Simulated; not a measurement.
# Layer-resolved density of states of Sr/Fe(100)

The density of states of Sr/Fe(100), projected onto the atoms of each layer (PBEsol, 5 × 5 k-points in the plane). Symbols along the top name the layers, the dashed line is the Fermi level. The brightest or darkest 1 % of values share one colour.

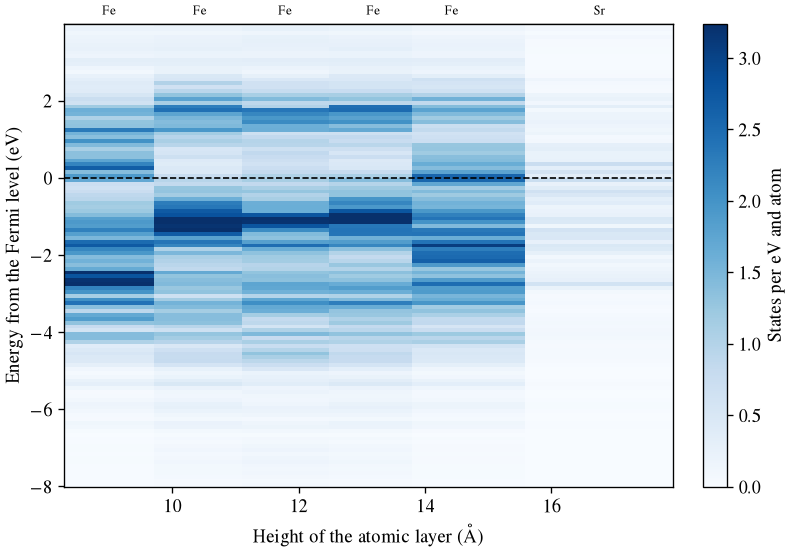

The filled Sr states in this window gather around −1.4 eV: 45 % of them lie within 0.75 eV of it. Within 1 eV of the Fermi level the Fe layer at 14.4 Å has the most states, 1.57 per eV and atom, and the Sr layer at 16.8 Å the fewest, 0.37. There is one Sr atom to 16.5 Å² of surface. Sr sits on the upper face alone, in hollows; whether it would rather sit elsewhere isn't told here. The lower face is bare.

Values given without a source come from calculations.

Run time: 18 min on 4 threads of Arm Neoverse V1, shared host (relaxation of atoms and DOS, PBEsol, spin-polarised, SrFe10, 22 atoms, k-mesh 5×5×1, cutoff 420 eV).
